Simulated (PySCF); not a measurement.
# C4H9N3Si (SMILES CCn1nncc1[SiH3]): what the fields show

The calculation's input:

```
{"job": {"kind": "uv", "xc": "CAM-B3LYP", "basis": "def2-SVPD", "nstates": 8, "ntriplets": 3}, "charge": 0, "multiplicity": 1}
C      2.030590    -0.599302     0.363737
C      1.257389    -0.116162    -0.859546
N      0.188400     0.767239    -0.488165
N      0.331989     2.079228    -0.602596
N     -0.732145     2.652994    -0.177074
C     -1.596327     1.712419     0.227528
C     -1.026071     0.461954     0.038406
Si    -1.706290    -1.241653     0.387252
H      1.378195    -1.157492     1.031097
H      2.847123    -1.244507     0.051671
H      2.441062     0.250575     0.904025
H      0.844437    -0.966176    -1.409380
H      1.916917     0.455151    -1.517152
H     -2.559717     1.961887     0.621816
H     -1.132668    -1.741181     1.640843
H     -3.157324    -1.126252     0.490734
H     -1.332558    -2.136693    -0.713106
```

Command:

```sh
OMP_NUM_THREADS=1 python probes_run.py task.json out
```

Geometry: GFN2-xTB.

Level of theory: CAM-B3LYP/def2-SVPD, SCF density, gas phase (PySCF 2.14.0).

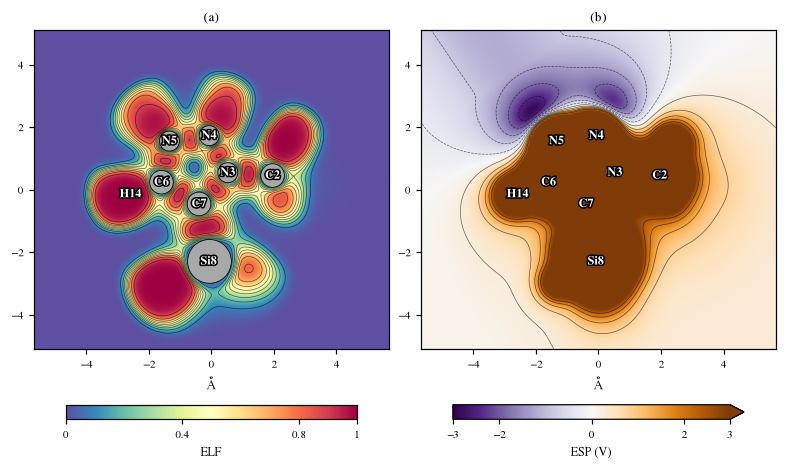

Figure 1. (a) ELF; (b) molecular electrostatic potential on the plane of atoms N5, C6 and H14. Grey discs cover the atomic cores in the ELF map.

### Interpret the plot.

- The section cuts through C, N, Si and H sites.
- N–N (1.28 Å): the ELF peaks at about 0.90 between the atoms, as expected for localised, covalent bonding.
- C–N (1.34 Å): the ELF peaks at about 0.90 between the atoms (a covalent bond).
- C–C (1.39 Å): the ELF peaks at about 0.95 between the atoms; a covalent bond.
- C–Si (1.87 Å): the ELF peaks at about 1 between the atoms, as expected for localised, covalent bonding.
- C–H (1.07 Å): the ELF climbs to about 1 towards the hydrogen, as it does in any bond to H (an ordinary covalent bond to hydrogen).
- The ELF also peaks beside N5 and N4, away from the bonds: lone-pair regions.
- In this plane, outside the dense part of the molecule, the potential is most negative (−2.8 V) near N5.

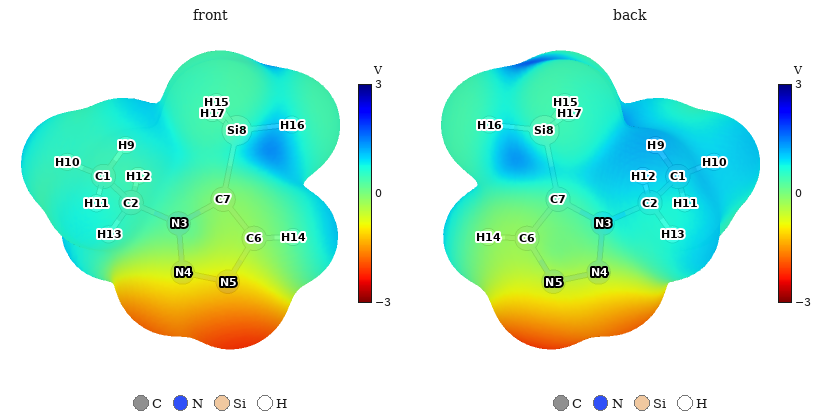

Figure 2. The electrostatic potential painted on the density surface at 0.002 e/bohr³, seen from the front and from behind; the colour scale runs from red (negative) to blue (positive).

### Which sites attract a positive test charge, and which a negative one?

A positive charge is drawn to the negative regions and a negative charge to the positive ones. The most negative region (about −2.1 V) lies over N5, the most positive (about +1.6 V) over Si8. N5 is a likely acceptor of a hydrogen bond.

### How polar is the molecule by this calculation?

Its dipole moment is 4.49 D.

The TDDFT CAM-B3LYP/def2-SVPD run behind this (17 atoms in its input) took 68 s (wall time) on one thread of Arm Neoverse V2, with a peak memory of 1.1 GiB. The host was shared with other jobs, which can slow a run.
